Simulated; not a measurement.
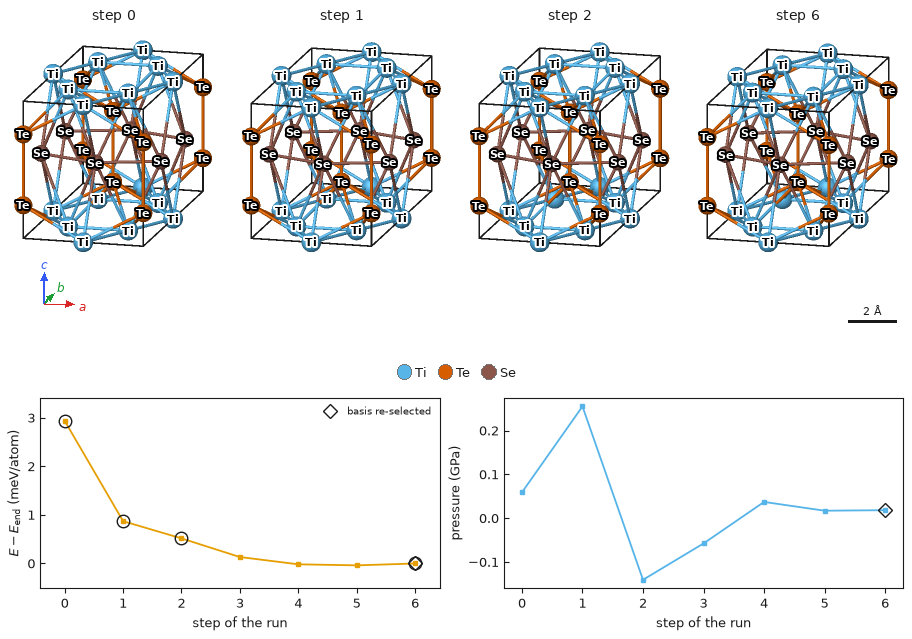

Frames of a relaxation of a crystal of Ti$_{3}$Te$_{2}$Se$_{2}$ (a generated structure, set up in Cmmm), marked on the history of the run. Style: ball-and-stick. Shown: the conventional cell (2 times the calculation's cell), slightly off an axis. Lengths and directions refer to the drawn axes.

Theory: DFT PBE, scalar-relativistic, plane waves, PAW. Set-up: plane-wave cutoff 420 eV; k-point mesh 8 × 8 × 6; occupations gaussian; smearing width 0.1 eV; no spin polarisation; cell and atoms relaxed; force threshold 0.01 eV/Å; at most 80 steps.

Question: Describe the path.

Answer: Over 5 accepted moves (6 points after the start) the energy falls by 2.9 meV per atom. Largest force component: 0.082 eV/Å at the start, 0.0026 eV/Å at the end. Pressure: 0.06 GPa at the start and 0.02 GPa at the end. At 1 point the geometry stayed and the basis and grid were re-selected for the new cell (energy shift of less than 0.05 meV per atom at most each time). The largest moves relative to the cell, 0.075 Å, are those of Se atoms. Largest moves by element: Se 0.075 Å, Te 0.014 Å. Ti stays in place. The drawn cell changes as follows: a 5.221 → 5.295 Å (+1.4 %), b 9.722 → 9.720 Å (0.0 %), c 5.948 → 5.814 Å (−2.2 %); the volume changes by −0.9 %. Near-neighbour distances that change, for instance: Se–Ti 3.565 → 3.468 Å, Te–Te 3.077 → 2.980 Å, Se–Se 2.771 → 2.859 Å, Se–Ti 3.281 → 3.240 Å. Among the angles between lasting bonds that change: Se–Se–Se 140.8° → 135.6°, Ti–Se–Ti 163.7° → 160.8°, Ti–Se–Ti 130.0° → 127.6°. The space group stays Cmmm (No. 65). From step 0 to 1: Se atoms move most (0.02 Å), volume −0.6 %, energy −2.1 meV per atom. From step 1 to 2: Se atoms move most (0.02 Å), volume +0.4 %, energy −0.4 meV per atom. From step 2 to 6: Se atoms move most (0.03 Å), volume −0.6 %, energy −0.5 meV per atom.

The PBE cell relaxation behind this (7 atoms in its input) took 5.5 min of wall time on one thread of Intel Xeon at 2.7 GHz, with a peak memory of 0.85 GiB. Command: `dft run input.yaml --threads 1 --pin off --max-ram 2560MiB --backend cpu --events-out ev --progress --plain --runs-dir out`. The host was shared, and the program was a development build.
